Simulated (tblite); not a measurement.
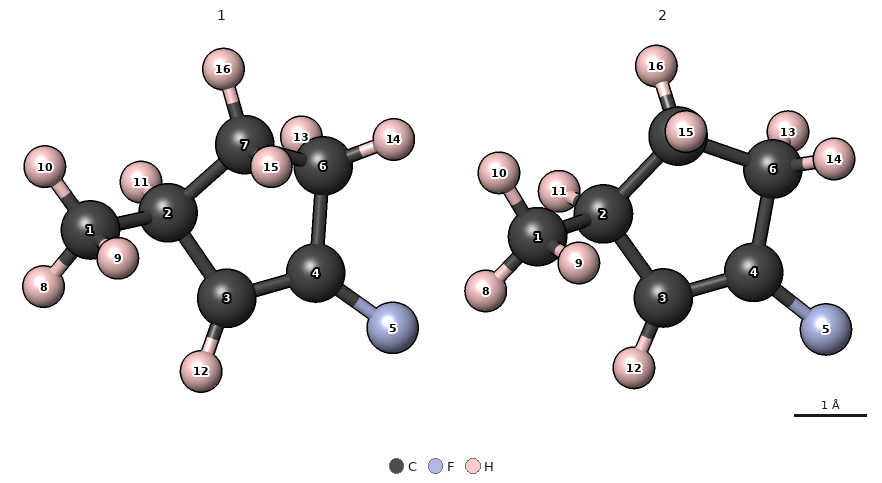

Two geometries of C6H9F, drawn at one scale. One is the start of a relaxation, the other its converged end. A ball-and-stick model, seen at a tilt.

Theory: tblite, GFN2-xTB geometry optimisation, gas phase. 

Question: Which one is relaxed?

Answer: Structure 2 is the relaxed one. The energy falls by 0.354 eV in 57 geometry steps. H13 moves most after the best rigid fit: 0.68 Å. By element the largest moves are H 0.68 Å, C 0.27 Å, F 0.17 Å. Some distances before and after: C1–H8 1.118 → 1.087 Å, C2–C3 1.474 → 1.504 Å, C7–H15 1.115 → 1.090 Å, C2–C7 1.532 → 1.547 Å. Among the angles between lasting bonds that change: C2–C7–C6 98.7° → 106.4°, C3–C4–C6 108.9° → 114.5°, C2–C1–H8 105.3° → 110.5°. Groups turn about C6–C7 by about 30°, C2–C7 by about 25°.

Cost: the GFN2-xTB geometry optimisation behind this (16 atoms in its input) needed 0.29 s of wall time on one thread of Arm Neoverse V1, with a peak memory of 0.18 GiB. The host was shared with other jobs, which can slow a run.
